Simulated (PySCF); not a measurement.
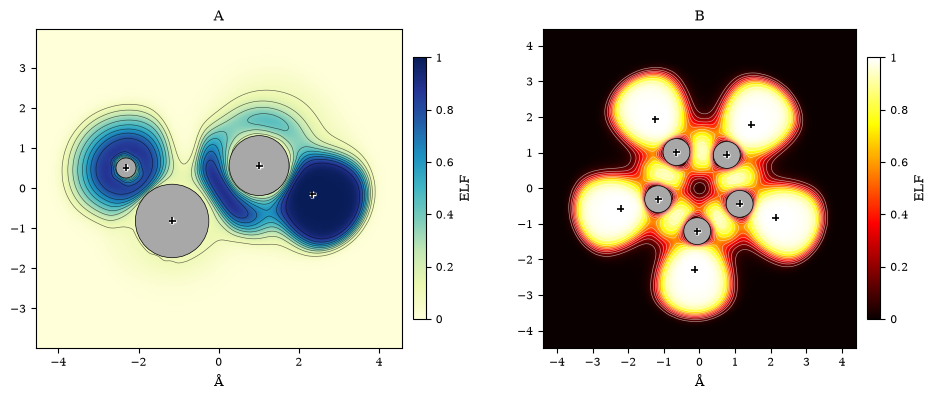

The electron localisation function of 2 systems, each on a plane through atoms (crosses mark nuclei in the plane; grey discs cover the cores).

Computed with PySCF 2.14.0, PBE0/def2-SVPD, SCF density, gas phase.

System 1: AsF$_{3}$GaH$_{3}$ (SMILES [F][Ga]([F])([F])<-[AsH3]), the plane of atoms Ga1, As2 and H4. Geometry: PBE0-D3(BJ)/def2-SVP.

```xyz
8

Ga    0.0137   -0.0040   -1.4532
As    0.0306   -0.0256    1.1187
H     0.7510    1.0895    1.8269
H     0.6229   -1.2073    1.8378
H    -1.3010    0.0526    1.8149
F     1.7325   -0.0332   -1.7873
F    -0.8210    1.5183   -1.6951
F    -0.8906   -1.4758   -1.7465
```

System 2: C$_{5}$H$_{5}$F$_{3}$Hf (HfCpF3), the plane of atoms C6, C2 and H7. Geometry: PBE0-D3(BJ)/def2-SVP; core potentials replace the inner electrons of Hf.

```xyz
14

Hf    0.0972   -0.0147   -1.4051
C    -1.2563   -0.0885    0.7135
C    -0.5142    1.1182    0.7611
C     0.8583    0.7835    0.8570
C     0.9651   -0.6310    0.8758
C    -0.3412   -1.1692    0.7891
H    -2.3398   -0.1726    0.6239
H    -0.9260    2.1255    0.7074
H     1.6902    1.4872    0.8933
H     1.8933   -1.2000    0.9285
H    -0.5997   -2.2274    0.7638
F     1.9159   -0.0157   -2.0187
F    -0.7336    1.5071   -2.2306
F    -0.7288   -1.5463   -2.2158
```

> Match each panel to its system.

Panel A is system 1, AsF$_{3}$GaH$_{3}$: the plane holds Ga, As, H and F. Ga–F (1.75 Å): the ELF peaks at about 0.80 in the valence shell of F, 0.5 Å from its nucleus, and is about 0.15 at the midpoint. Panel B is system 2, C$_{5}$H$_{5}$F$_{3}$Hf: the plane holds C and H. C–C (1.42 Å): the ELF peaks at about 0.95 between the atoms, as expected for localised, covalent bonding.

Run times: of two timed runs behind this (TDDFT PBE0/def2-SVPD; inputs of 8 to 14 atoms), the shorter took 32 s of wall time and the longer 2.9 min, on one thread of Arm Neoverse V1 or Arm Neoverse V2. The hosts were shared with other jobs.
